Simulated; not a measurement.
## Molecular dynamics, with input and output: GeH5BrO4 (part 1 of 4)

GeH5BrO4, computed with RKS PBE/def2-SVP.

It belongs to a series of runs on one base structure; here: dynamics from the highest image of the converged band.

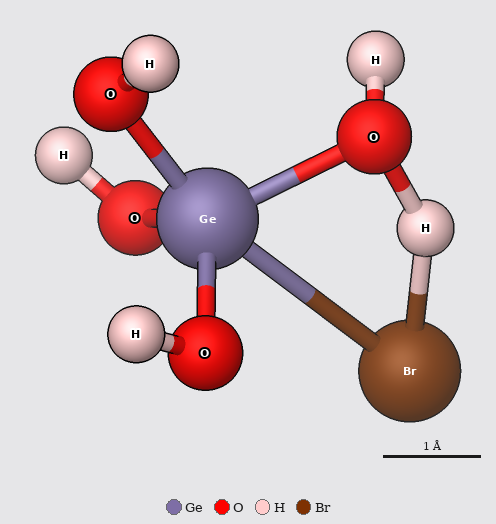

Fig. 1: The starting structure (ball-and-stick view, seen at a tilt). Sticks mark near contacts. Bond lengths as drawn: Br–Ge 2.92 Å, Br–H 1.68 Å, Ge–O 1.78 to 1.92 Å and H–O 0.98 to 1.25 Å.

### Key numbers

| quantity | value |
| --- | --- |
| outcome | finished |
| mean temperature over the second half | 252 K |
| trajectory | 200 steps, 100 fs |
| ensemble | nve |
| temperature in the input | 100.0 K |
| time step | 0.5 fs |
| potential energy (last step) | −134787.0774 eV |
| mean-field energy (last step) | −134787.0774 eV |
| largest force (length of the vector) (last step) | 0.641 eV/Å |
| hardware | 4 threads of Arm Neoverse V1, 24 GiB of memory available, shared host |
| wall time | 6 min (CPU time 23 min) |
| peak memory | 0.24 GiB |

### Remarks

So short a trajectory is not equilibrated.

### The input
```yaml
crystal:
  periodic: [false, false, false]
  atoms:
    - { symbol: Ge, position_ang: [0.076569, 0.044685, 0.070604] }
    - { symbol: O, position_ang: [-0.141905, 0.35317, 1.954843] }
    - { symbol: H, position_ang: [-1.081379, 0.559843, 2.149929] }
    - { symbol: O, position_ang: [1.766343, -0.414065, -0.233305] }
    - { symbol: H, position_ang: [1.728946, -1.316, -0.616123] }
    - { symbol: O, position_ang: [-0.893202, 1.093873, -0.983708] }
    - { symbol: H, position_ang: [-1.594993, 0.514318, -1.35062] }
    - { symbol: O, position_ang: [-0.887313, -1.472711, -0.075513] }
    - { symbol: H, position_ang: [-0.651408, -2.115497, 0.619503] }
    - { symbol: Br, position_ang: [1.299575, 2.560827, 0.921167] }
    - { symbol: H, position_ang: [0.482969, 1.438158, 1.869824] }
basis:
  gaussian: { orbitals: def2-SVP }
hamiltonian:
  xc: pbe
md:
  timestep: 0.5
  n_steps: 200
  ensemble: nve
  temperature: 100.0
  initial_velocities: maxwell_boltzmann
  seed: 7581
```

Launched with:
```bash
dft run input.yaml --threads 4 --pin off --max-ram 5120MiB --backend cpu --events-out ev --progress --plain --runs-dir out
```

### The program's output
```
Engine: dft, aarch64-unknown-linux-gnu
Functional definition: PBE
  parameter kappa = 0.804
  parameter beta = 0.06672455060314922
  exchange = pbe_x(kappa = kappa, mu = beta*pi^2/3)
  correlation = pbe_c(beta = beta)
1558 factors; their error is unknown
mean field evaluation 1: about -134769.6443 eV, gradient 1.0e2 eV
mean field evaluation 2: about -134712.4896 eV, gradient 2.0e2 eV
mean field evaluation 4: about -134786.5514 eV, gradient 1.5e1 eV
mean field evaluation 8: about -134786.9513 eV, gradient 2.4e-1 eV
mean field evaluation 16: about -134786.8437 eV, gradient 2.5e-3 eV
mean field -134786.84366556 eV, -4953.3251429054 hartree, gradient 6.1e-5 eV, S^2 0.000000; 0 other end points of the search recorded, 0 dependent functions left out
the calculation of the forces begins
reference -134786.84370045 eV, -4953.3251441874 hartree; 52, 52 occupied and 93, 93 virtual orbitals, 1558 factors
md step     0: t =     0.00 fs  T =   100.0 K  F+E_penalty+E_count = -134786.84366556 eV  E_kin = 0.116334 eV  conserved = -134786.72733156 eV  (28 SCF iters)
these checks for a lower state are left out or cut short: starts, cluster_reference, orbital_swaps, neighbouring_geometries, increment
1558 factors; their error is unknown
mean field -134786.84214405 eV, -4953.3250869910 hartree, gradient 1.1e-5 eV, S^2 0.000000; 0 other end points of the search recorded, 0 dependent functions left out
the calculation of the forces begins
reference -134786.84217892 eV, -4953.3250882725 hartree; 52, 52 occupied and 93, 93 virtual orbitals, 1558 factors
md step     1: t =     0.50 fs  T =    98.7 K  F+E_penalty+E_count = -134786.84214405 eV  E_kin = 0.114854 eV  conserved = -134786.72729019 eV  (31 SCF iters)
[... from here on the SCF iterations and repeated set-up lines of each step are left out, up to the last step ...]
md step     2: t =     1.00 fs  T =    95.1 K  F+E_penalty+E_count = -134786.83778721 eV  E_kin = 0.110615 eV  conserved = -134786.72717234 eV  (31 SCF iters)
md step     3: t =     1.50 fs  T =    90.6 K  F+E_penalty+E_count = -134786.83244070 eV  E_kin = 0.105406 eV  conserved = -134786.72703424 eV  (31 SCF iters)
md step     4: t =     2.00 fs  T =    87.1 K  F+E_penalty+E_count = -134786.82826404 eV  E_kin = 0.101322 eV  conserved = -134786.72694203 eV  (30 SCF iters)
md step     5: t =     2.50 fs  T =    85.7 K  F+E_penalty+E_count = -134786.82669569 eV  E_kin = 0.099755 eV  conserved = -134786.72694033 eV  (31 SCF iters)
md step     6: t =     3.00 fs  T =    86.6 K  F+E_penalty+E_count = -134786.82777304 eV  E_kin = 0.100747 eV  conserved = -134786.72702582 eV  (31 SCF iters)
md step     7: t =     3.50 fs  T =    88.6 K  F+E_penalty+E_count = -134786.83017581 eV  E_kin = 0.103023 eV  conserved = -134786.72715261 eV  (30 SCF iters)
md step     8: t =     4.00 fs  T =    90.0 K  F+E_penalty+E_count = -134786.83193142 eV  E_kin = 0.104674 eV  conserved = -134786.72725785 eV  (31 SCF iters)
md step     9: t =     4.50 fs  T =    89.5 K  F+E_penalty+E_count = -134786.83138348 eV  E_kin = 0.104090 eV  conserved = -134786.72729342 eV  (30 SCF iters)
md step    10: t =     5.00 fs  T =    86.6 K  F+E_penalty+E_count = -134786.82794796 eV  E_kin = 0.100704 eV  conserved = -134786.72724439 eV  (31 SCF iters)
md step    11: t =     5.50 fs  T =    81.9 K  F+E_penalty+E_count = -134786.82235901 eV  E_kin = 0.095227 eV  conserved = -134786.72713172 eV  (30 SCF iters)
md step    12: t =     6.00 fs  T =    76.8 K  F+E_penalty+E_count = -134786.81634735 eV  E_kin = 0.089344 eV  conserved = -134786.72700291 eV  (31 SCF iters)
md step    13: t =     6.50 fs  T =    73.1 K  F+E_penalty+E_count = -134786.81189815 eV  E_kin = 0.084985 eV  conserved = -134786.72691341 eV  (31 SCF iters)
md step    14: t =     7.00 fs  T =    71.8 K  F+E_penalty+E_count = -134786.81038897 eV  E_kin = 0.083486 eV  conserved = -134786.72690329 eV  (31 SCF iters)
md step    15: t =     7.50 fs  T =    73.1 K  F+E_penalty+E_count = -134786.81197715 eV  E_kin = 0.085000 eV  conserved = -134786.72697686 eV  (31 SCF iters)
md step    16: t =     8.00 fs  T =    76.0 K  F+E_penalty+E_count = -134786.81553141 eV  E_kin = 0.088430 eV  conserved = -134786.72710097 eV  (31 SCF iters)
md step    17: t =     8.50 fs  T =    79.0 K  F+E_penalty+E_count = -134786.81914776 eV  E_kin = 0.091929 eV  conserved = -134786.72721922 eV  (30 SCF iters)
md step    18: t =     9.00 fs  T =    80.6 K  F+E_penalty+E_count = -134786.82102016 eV  E_kin = 0.093742 eV  conserved = -134786.72727823 eV  (31 SCF iters)
md step    19: t =     9.50 fs  T =    80.0 K  F+E_penalty+E_count = -134786.82027094 eV  E_kin = 0.093021 eV  conserved = -134786.72725004 eV  (30 SCF iters)
md step    20: t =    10.00 fs  T =    77.6 K  F+E_penalty+E_count = -134786.81737823 eV  E_kin = 0.090233 eV  conserved = -134786.72714569 eV  (30 SCF iters)
md step    21: t =    10.50 fs  T =    74.8 K  F+E_penalty+E_count = -134786.81399395 eV  E_kin = 0.086981 eV  conserved = -134786.72701314 eV  (30 SCF iters)
md step    22: t =    11.00 fs  T =    73.3 K  F+E_penalty+E_count = -134786.81219118 eV  E_kin = 0.085274 eV  conserved = -134786.72691748 eV  (31 SCF iters)
md step    23: t =    11.50 fs  T =    74.4 K  F+E_penalty+E_count = -134786.81345518 eV  E_kin = 0.086546 eV  conserved = -134786.72690908 eV  (31 SCF iters)
md step    24: t =    12.00 fs  T =    78.2 K  F+E_penalty+E_count = -134786.81791261 eV  E_kin = 0.090917 eV  conserved = -134786.72699514 eV  (31 SCF iters)
md step    25: t =    12.50 fs  T =    83.5 K  F+E_penalty+E_count = -134786.82422236 eV  E_kin = 0.097087 eV  conserved = -134786.72713511 eV  (30 SCF iters)
md step    26: t =    13.00 fs  T =    88.5 K  F+E_penalty+E_count = -134786.83019683 eV  E_kin = 0.102933 eV  conserved = -134786.72726371 eV  (30 SCF iters)
md step    27: t =    13.50 fs  T =    91.5 K  F+E_penalty+E_count = -134786.83381574 eV  E_kin = 0.106492 eV  conserved = -134786.72732341 eV  (30 SCF iters)
md step    28: t =    14.00 fs  T =    91.8 K  F+E_penalty+E_count = -134786.83412129 eV  E_kin = 0.106831 eV  conserved = -134786.72729074 eV  (30 SCF iters)
md step    29: t =    14.50 fs  T =    89.7 K  F+E_penalty+E_count = -134786.83159250 eV  E_kin = 0.104409 eV  conserved = -134786.72718357 eV  (30 SCF iters)
md step    30: t =    15.00 fs  T =    86.7 K  F+E_penalty+E_count = -134786.82787310 eV  E_kin = 0.100821 eV  conserved = -134786.72705193 eV  (30 SCF iters)
md step    31: t =    15.50 fs  T =    84.3 K  F+E_penalty+E_count = -134786.82499767 eV  E_kin = 0.098043 eV  conserved = -134786.72695488 eV  (31 SCF iters)
md step    32: t =    16.00 fs  T =    83.8 K  F+E_penalty+E_count = -134786.82446650 eV  E_kin = 0.097531 eV  conserved = -134786.72693582 eV  (30 SCF iters)
md step    33: t =    16.50 fs  T =    85.6 K  F+E_penalty+E_count = -134786.82657738 eV  E_kin = 0.099576 eV  conserved = -134786.72700132 eV  (30 SCF iters)
md step    34: t =    17.00 fs  T =    88.7 K  F+E_penalty+E_count = -134786.83031943 eV  E_kin = 0.103199 eV  conserved = -134786.72712001 eV  (30 SCF iters)
md step    35: t =    17.50 fs  T =    91.7 K  F+E_penalty+E_count = -134786.83385803 eV  E_kin = 0.106621 eV  conserved = -134786.72723734 eV  (31 SCF iters)
md step    36: t =    18.00 fs  T =    92.9 K  F+E_penalty+E_count = -134786.83537773 eV  E_kin = 0.108077 eV  conserved = -134786.72730094 eV  (31 SCF iters)
md step    37: t =    18.50 fs  T =    91.7 K  F+E_penalty+E_count = -134786.83390865 eV  E_kin = 0.106629 eV  conserved = -134786.72727987 eV  (31 SCF iters)
md step    38: t =    19.00 fs  T =    88.2 K  F+E_penalty+E_count = -134786.82980400 eV  E_kin = 0.102625 eV  conserved = -134786.72717904 eV  (30 SCF iters)
md step    39: t =    19.50 fs  T =    83.9 K  F+E_penalty+E_count = -134786.82465273 eV  E_kin = 0.097612 eV  conserved = -134786.72704064 eV  (31 SCF iters)
md step    40: t =    20.00 fs  T =    80.5 K  F+E_penalty+E_count = -134786.82061147 eV  E_kin = 0.093682 eV  conserved = -134786.72692983 eV  (31 SCF iters)
md step    41: t =    20.50 fs  T =    79.5 K  F+E_penalty+E_count = -134786.81939632 eV  E_kin = 0.092493 eV  conserved = -134786.72690334 eV  (30 SCF iters)
md step    42: t =    21.00 fs  T =    81.2 K  F+E_penalty+E_count = -134786.82141419 eV  E_kin = 0.094437 eV  conserved = -134786.72697707 eV  (31 SCF iters)
md step    43: t =    21.50 fs  T =    84.6 K  F+E_penalty+E_count = -134786.82552219 eV  E_kin = 0.098407 eV  conserved = -134786.72711537 eV  (31 SCF iters)
md step    44: t =    22.00 fs  T =    88.0 K  F+E_penalty+E_count = -134786.82958049 eV  E_kin = 0.102331 eV  conserved = -134786.72724953 eV  (30 SCF iters)
md step    45: t =    22.50 fs  T =    89.6 K  F+E_penalty+E_count = -134786.83150646 eV  E_kin = 0.104191 eV  conserved = -134786.72731574 eV  (29 SCF iters)
md step    46: t =    23.00 fs  T =    88.5 K  F+E_penalty+E_count = -134786.83026374 eV  E_kin = 0.102978 eV  conserved = -134786.72728561 eV  (30 SCF iters)
md step    47: t =    23.50 fs  T =    85.2 K  F+E_penalty+E_count = -134786.82630853 eV  E_kin = 0.099132 eV  conserved = -134786.72717697 eV  (29 SCF iters)
md step    48: t =    24.00 fs  T =    81.0 K  F+E_penalty+E_count = -134786.82132235 eV  E_kin = 0.094280 eV  conserved = -134786.72704221 eV  (30 SCF iters)
md step    49: t =    24.50 fs  T =    77.8 K  F+E_penalty+E_count = -134786.81739937 eV  E_kin = 0.090456 eV  conserved = -134786.72694335 eV  (31 SCF iters)
md step    50: t =    25.00 fs  T =    76.6 K  F+E_penalty+E_count = -134786.81608259 eV  E_kin = 0.089158 eV  conserved = -134786.72692417 eV  (30 SCF iters)
md step    51: t =    25.50 fs  T =    78.0 K  F+E_penalty+E_count = -134786.81769137 eV  E_kin = 0.090703 eV  conserved = -134786.72698829 eV  (30 SCF iters)
md step    52: t =    26.00 fs  T =    80.9 K  F+E_penalty+E_count = -134786.82124434 eV  E_kin = 0.094141 eV  conserved = -134786.72710330 eV  (30 SCF iters)
md step    53: t =    26.50 fs  T =    84.0 K  F+E_penalty+E_count = -134786.82496590 eV  E_kin = 0.097751 eV  conserved = -134786.72721517 eV  (31 SCF iters)
md step    54: t =    27.00 fs  T =    85.8 K  F+E_penalty+E_count = -134786.82712579 eV  E_kin = 0.099853 eV  conserved = -134786.72727316 eV  (30 SCF iters)
md step    55: t =    27.50 fs  T =    85.6 K  F+E_penalty+E_count = -134786.82683788 eV  E_kin = 0.099589 eV  conserved = -134786.72724906 eV  (30 SCF iters)
md step    56: t =    28.00 fs  T =    83.7 K  F+E_penalty+E_count = -134786.82449926 eV  E_kin = 0.097350 eV  conserved = -134786.72714974 eV  (30 SCF iters)
md step    57: t =    28.50 fs  T =    81.4 K  F+E_penalty+E_count = -134786.82167260 eV  E_kin = 0.094654 eV  conserved = -134786.72701839 eV  (30 SCF iters)
md step    58: t =    29.00 fs  T =    80.4 K  F+E_penalty+E_count = -134786.82040256 eV  E_kin = 0.093483 eV  conserved = -134786.72691956 eV  (30 SCF iters)
md step    59: t =    29.50 fs  T =    81.9 K  F+E_penalty+E_count = -134786.82221510 eV  E_kin = 0.095307 eV  conserved = -134786.72690784 eV  (24 SCF iters)
md step    60: t =    30.00 fs  T =    86.2 K  F+E_penalty+E_count = -134786.82728379 eV  E_kin = 0.100288 eV  conserved = -134786.72699552 eV  (31 SCF iters)
md step    61: t =    30.50 fs  T =    92.1 K  F+E_penalty+E_count = -134786.83424818 eV  E_kin = 0.107106 eV  conserved = -134786.72714248 eV  (30 SCF iters)
md step    62: t =    31.00 fs  T =    97.6 K  F+E_penalty+E_count = -134786.84083161 eV  E_kin = 0.113554 eV  conserved = -134786.72727756 eV  (30 SCF iters)
md step    63: t =    31.50 fs  T =   101.1 K  F+E_penalty+E_count = -134786.84493358 eV  E_kin = 0.117596 eV  conserved = -134786.72733734 eV  (30 SCF iters)
md step    64: t =    32.00 fs  T =   101.7 K  F+E_penalty+E_count = -134786.84561148 eV  E_kin = 0.118314 eV  conserved = -134786.72729705 eV  (30 SCF iters)
md step    65: t =    32.50 fs  T =   100.0 K  F+E_penalty+E_count = -134786.84347278 eV  E_kin = 0.116294 eV  conserved = -134786.72717925 eV  (30 SCF iters)
md step    66: t =    33.00 fs  T =    97.4 K  F+E_penalty+E_count = -134786.84033329 eV  E_kin = 0.113293 eV  conserved = -134786.72704036 eV  (31 SCF iters)
md step    67: t =    33.50 fs  T =    95.8 K  F+E_penalty+E_count = -134786.83834587 eV  E_kin = 0.111403 eV  conserved = -134786.72694268 eV  (30 SCF iters)
md step    68: t =    34.00 fs  T =    96.4 K  F+E_penalty+E_count = -134786.83902926 eV  E_kin = 0.112103 eV  conserved = -134786.72692656 eV  (30 SCF iters)
md step    69: t =    34.50 fs  T =    99.4 K  F+E_penalty+E_count = -134786.84264138 eV  E_kin = 0.115649 eV  conserved = -134786.72699273 eV  (30 SCF iters)
md step    70: t =    35.00 fs  T =   104.1 K  F+E_penalty+E_count = -134786.84815793 eV  E_kin = 0.121051 eV  conserved = -134786.72710698 eV  (30 SCF iters)
md step    71: t =    35.50 fs  T =   108.8 K  F+E_penalty+E_count = -134786.85380432 eV  E_kin = 0.126588 eV  conserved = -134786.72721671 eV  (31 SCF iters)
md step    72: t =    36.00 fs  T =   112.3 K  F+E_penalty+E_count = -134786.85786719 eV  E_kin = 0.130592 eV  conserved = -134786.72727557 eV  (31 SCF iters)
md step    73: t =    36.50 fs  T =   113.6 K  F+E_penalty+E_count = -134786.85943231 eV  E_kin = 0.132175 eV  conserved = -134786.72725770 eV  (30 SCF iters)
md step    74: t =    37.00 fs  T =   113.1 K  F+E_penalty+E_count = -134786.85878585 eV  E_kin = 0.131617 eV  conserved = -134786.72716933 eV  (30 SCF iters)
md step    75: t =    37.50 fs  T =   112.0 K  F+E_penalty+E_count = -134786.85731594 eV  E_kin = 0.130268 eV  conserved = -134786.72704804 eV  (30 SCF iters)
md step    76: t =    38.00 fs  T =   111.7 K  F+E_penalty+E_count = -134786.85691275 eV  E_kin = 0.129961 eV  conserved = -134786.72695185 eV  (30 SCF iters)
md step    77: t =    38.50 fs  T =   113.6 K  F+E_penalty+E_count = -134786.85906427 eV  E_kin = 0.132132 eV  conserved = -134786.72693251 eV  (31 SCF iters)
md step    78: t =    39.00 fs  T =   117.8 K  F+E_penalty+E_count = -134786.86406442 eV  E_kin = 0.137059 eV  conserved = -134786.72700543 eV  (30 SCF iters)
md step    79: t =    39.50 fs  T =   123.5 K  F+E_penalty+E_count = -134786.87078483 eV  E_kin = 0.143648 eV  conserved = -134786.72713696 eV  (31 SCF iters)
md step    80: t =    40.00 fs  T =   128.9 K  F+E_penalty+E_count = -134786.87719394 eV  E_kin = 0.149933 eV  conserved = -134786.72726118 eV  (30 SCF iters)
md step    81: t =    40.50 fs  T =   132.4 K  F+E_penalty+E_count = -134786.88136805 eV  E_kin = 0.154052 eV  conserved = -134786.72731570 eV  (30 SCF iters)
md step    82: t =    41.00 fs  T =   133.4 K  F+E_penalty+E_count = -134786.88245088 eV  E_kin = 0.155176 eV  conserved = -134786.72727441 eV  (30 SCF iters)
md step    83: t =    41.50 fs  T =   132.3 K  F+E_penalty+E_count = -134786.88106537 eV  E_kin = 0.153907 eV  conserved = -134786.72715828 eV  (31 SCF iters)
md step    84: t =    42.00 fs  T =   130.6 K  F+E_penalty+E_count = -134786.87899891 eV  E_kin = 0.151977 eV  conserved = -134786.72702206 eV  (30 SCF iters)
md step    85: t =    42.50 fs  T =   130.2 K  F+E_penalty+E_count = -134786.87835642 eV  E_kin = 0.151429 eV  conserved = -134786.72692693 eV  (31 SCF iters)
md step    86: t =    43.00 fs  T =   132.1 K  F+E_penalty+E_count = -134786.88061484 eV  E_kin = 0.153704 eV  conserved = -134786.72691111 eV  (29 SCF iters)
md step    87: t =    43.50 fs  T =   136.7 K  F+E_penalty+E_count = -134786.88602839 eV  E_kin = 0.159054 eV  conserved = -134786.72697449 eV  (30 SCF iters)
md step    88: t =    44.00 fs  T =   143.2 K  F+E_penalty+E_count = -134786.89361732 eV  E_kin = 0.166533 eV  conserved = -134786.72708480 eV  (30 SCF iters)
md step    89: t =    44.50 fs  T =   150.0 K  F+E_penalty+E_count = -134786.90166444 eV  E_kin = 0.174469 eV  conserved = -134786.72719498 eV  (30 SCF iters)
md step    90: t =    45.00 fs  T =   155.7 K  F+E_penalty+E_count = -134786.90844841 eV  E_kin = 0.181186 eV  conserved = -134786.72726279 eV  (30 SCF iters)
md step    91: t =    45.50 fs  T =   159.6 K  F+E_penalty+E_count = -134786.91291383 eV  E_kin = 0.185651 eV  conserved = -134786.72726313 eV  (29 SCF iters)
md step    92: t =    46.00 fs  T =   161.5 K  F+E_penalty+E_count = -134786.91506544 eV  E_kin = 0.187869 eV  conserved = -134786.72719641 eV  (30 SCF iters)
md step    93: t =    46.50 fs  T =   162.3 K  F+E_penalty+E_count = -134786.91595528 eV  E_kin = 0.188864 eV  conserved = -134786.72709080 eV  (31 SCF iters)
md step    94: t =    47.00 fs  T =   163.5 K  F+E_penalty+E_count = -134786.91722611 eV  E_kin = 0.190230 eV  conserved = -134786.72699659 eV  (32 SCF iters)
md step    95: t =    47.50 fs  T =   166.2 K  F+E_penalty+E_count = -134786.92032502 eV  E_kin = 0.193360 eV  conserved = -134786.72696504 eV  (32 SCF iters)
md step    96: t =    48.00 fs  T =   170.8 K  F+E_penalty+E_count = -134786.92572158 eV  E_kin = 0.198702 eV  conserved = -134786.72701909 eV  (30 SCF iters)
md step    97: t =    48.50 fs  T =   176.6 K  F+E_penalty+E_count = -134786.93257168 eV  E_kin = 0.205437 eV  conserved = -134786.72713513 eV  (30 SCF iters)
md step    98: t =    49.00 fs  T =   182.1 K  F+E_penalty+E_count = -134786.93908934 eV  E_kin = 0.211837 eV  conserved = -134786.72725279 eV  (31 SCF iters)
md step    99: t =    49.50 fs  T =   185.8 K  F+E_penalty+E_count = -134786.94346910 eV  E_kin = 0.216160 eV  conserved = -134786.72730949 eV  (30 SCF iters)
md step   100: t =    50.00 fs  T =   187.0 K  F+E_penalty+E_count = -134786.94484321 eV  E_kin = 0.217568 eV  conserved = -134786.72727552 eV  (30 SCF iters)
md step   101: t =    50.50 fs  T =   186.2 K  F+E_penalty+E_count = -134786.94373907 eV  E_kin = 0.216570 eV  conserved = -134786.72716887 eV  (30 SCF iters)
md step   102: t =    51.00 fs  T =   184.6 K  F+E_penalty+E_count = -134786.94180782 eV  E_kin = 0.214765 eV  conserved = -134786.72704292 eV  (30 SCF iters)
```
